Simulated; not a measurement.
**Single-point calculation, with input and output: InClF**

- system: InClF, multiplicity 2
- method: B2PLYP/def2-SVP, UKS, core potentials def2-SVP

The geometry was optimised with r2SCAN/def2-SVP.

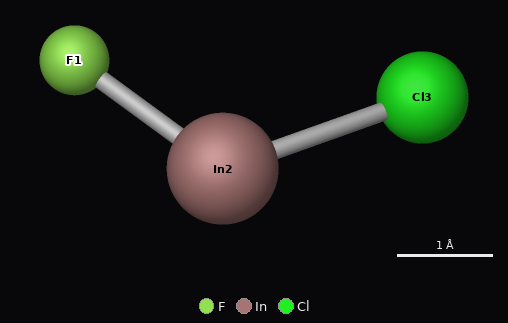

The input geometry (ball-and-stick view, seen at a tilt; atoms are numbered from 1 in the order of the input). Sticks mark near contacts. Bond lengths as drawn: Cl–In 2.38 Å and F–In 1.97 Å.

Key numbers:

```json
{"quantity": "outcome", "value": "converged"}
{"quantity": "total energy", "value": "−749.510391 hartree"}
{"quantity": "SCF energy", "value": "−749.382199 hartree"}
{"quantity": "basis functions", "value": "58"}
{"quantity": "⟨S²⟩", "value": "0.757"}
{"quantity": "SCF solution under orbital rotations", "value": "stable"}
{"quantity": "hardware", "value": "1 thread of Arm Neoverse V2, 24 GiB of memory available, shared host"}
{"quantity": "wall time", "value": "2.8 s"}
{"quantity": "peak memory", "value": "0.14 GiB"}
```

Input file:
```yaml
basis:
  gaussian:
    orbitals: def2-SVP
crystal:
  periodic: [false, false, false]
  atoms:
    - {symbol: F, position_ang: [0.242652, 1.006074, 1.718747]}
    - {symbol: In, position_ang: [0.045081, -0.021787, 0.045380]}
    - {symbol: Cl, position_ang: [-1.432434, 0.888713, -1.588627]}
magnetization:
  spin_polarized: true
  initial_magnetization: 1
hamiltonian:
  xc: {name: B2PLYP}
correlation:
  frozen_orbitals: {Cl: 5, F: 1, In: 4}
```

Command:
```bash
dft run job.yaml --threads 1 --pin off --max-ram 3480MiB --events-out events.jsonl --progress --plain --runs-dir runs
```

Output:
```
Functional definition: B2PLYP
  name "B2PLYP"
  parameter a = 0.53
  parameter c = 0.27
  exchange = (1 - a)*b88_x + a*exact_x
  correlation = (1 - c)*lyp_c + c*(mp2_os + mp2_ss)
625 factors; integrals over basis functions are off by at most 3.0e-4 eV
mean field evaluation 1: about -20388.6145 eV, gradient 2.7e1 eV
mean field evaluation 2: about -20388.6464 eV, gradient 2.7e1 eV
mean field evaluation 4: about -20391.6467 eV, gradient 3.2e0 eV
mean field evaluation 8: about -20391.7266 eV, gradient 2.5e-1 eV
mean field evaluation 16: about -20391.7283 eV, gradient 3.7e-4 eV
mean field -20391.72831928 eV, -749.3821937236 hartree, gradient 2.6e-6 eV, S^2 0.757011; 0 other end points of the search recorded, 0 dependent functions left out
10 core orbitals not correlated: weight in the atoms' cores, before any rotation towards them, 1.000 or more for the frozen orbitals, at most 0.000 for the correlated occupied ones
reference -20391.72845038 eV, -749.3821985414 hartree; 14, 13 occupied and 34, 35 virtual orbitals, 625 factors
second order -12.91961193 eV of doubles, -0.00000000 eV of singles
Total energy: -20395.21674560 eV, -749.5103910263 hartree
```
